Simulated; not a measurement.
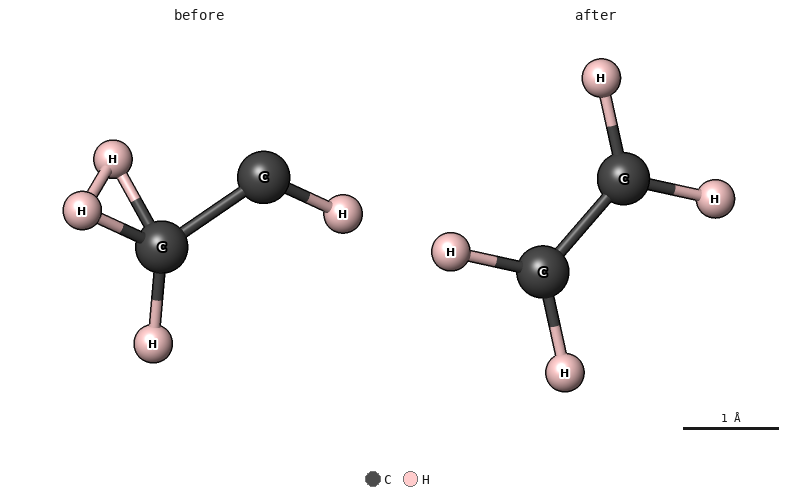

The structure of C2H4 before (left) and after (right) a relaxation, at one scale.

Style: ball-and-stick. Shown at a tilt.

All numbers below come from RKS PBE-D4/def2-SVP. Settings: force threshold 0.03 eV/Å; at most 250 steps.

Question: Summarise the run.

Answer: The atom that moves furthest after the best rigid fit is an H atom (1.29 Å). Largest moves by element: H 1.29 Å, C 0.40 Å. Among the contacts that change: H–H 0.904 → 2.500 Å, C–H 1.060 → 2.137 Å, C–H 1.607 → 1.102 Å, C–H 1.085 → 1.102 Å. New bonds form: C–H (1.61 → 1.10 Å). Bonds break: C–H (1.06 → 2.14 Å). After 20 accepted moves (21 points after the start) the energy has fallen by 130.1 kcal/mol. The largest force component goes from 5.5 to 0.0014 eV/Å. The line search rejected the trial step at point 7 of the run, counted from 0.

Timing: the run behind this (6 atoms in its input) took 9.5 s on 2 threads of Arm Neoverse V1. Command: `dft run in.yaml --threads 2 --pin off --events-out ev --progress --plain --max-ram 4352MiB`. The host was shared, and the program was a development build.
